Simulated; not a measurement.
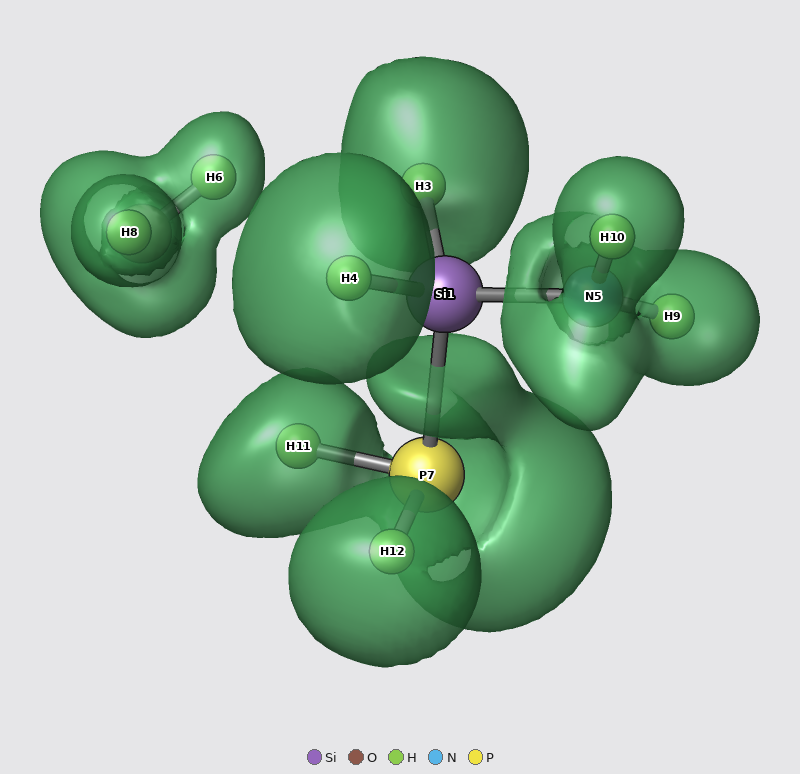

H6NPSi···H2O. Isosurface of the ELF at 0.75 (green), seen at a tilt. Core shells and regions of very low density are left out.

The product side of a reaction path; geometry: PBE0-D4/def2-TZVP.

Computed with an electronic-structure code, RKS PBE0-D4/def2-TZVPP.

Input

```
crystal:
  periodic: [false, false, false]
  atoms:
    - {symbol: Si, position_ang: [-0.270359, 0.510593, 0.271742]}
    - {symbol: O, position_ang: [-0.055265, -2.840319, -0.488632]}
    - {symbol: H, position_ang: [-1.476365, -0.231045, -0.226111]}
    - {symbol: H, position_ang: [0.275939, -0.289711, 1.402451]}
    - {symbol: N, position_ang: [-0.577560, 2.080590, 0.892527]}
    - {symbol: H, position_ang: [-0.888502, -2.361623, -0.460618]}
    - {symbol: P, position_ang: [1.085530, 0.737561, -1.501669]}
    - {symbol: H, position_ang: [0.272939, -2.810500, 0.413323]}
    - {symbol: H, position_ang: [-0.857840, 2.825142, 0.274898]}
    - {symbol: H, position_ang: [-0.968371, 2.199865, 1.812808]}
    - {symbol: H, position_ang: [1.196707, -0.667397, -1.674288]}
    - {symbol: H, position_ang: [2.263145, 0.846743, -0.716331]}
basis:
  gaussian: {orbitals: def2-TZVPP}
hamiltonian: {xc: pbe0, dispersion: d4}
output: {orbitals: {seedname: orbitals}}
```

Run with:

```sh
dft run in.yaml --threads 4 --pin off --events-out ev --progress --plain --max-ram 9574MiB
```

Q: Where are the electrons localised?

A: The ELF exceeds this value in two regions around hydrogen nuclei, one joined region spread over several atoms (H, N), in which their bonds and any lone pairs are merged, one joined region spread over several atoms (H, O), in which their bonds and any lone pairs are merged and one joined region spread over several atoms (H, P), in which their bonds and any lone pairs are merged.

Values along some short contacts:
Si1···H6 (3.03 Å): the ELF dips to about 0.05 between them (a non-bonded, intermolecular contact). Si–N (1.72 Å): the ELF peaks at about 0.90 between the atoms, as expected for a shared but strongly polarised pair.

Time and hardware: the PBE0-D4/def2-TZVPP run behind this (12 atoms in its input) took 4 s of wall time on 4 threads of Arm Neoverse V1. The host was shared, so the time is rough. The program was a development build.
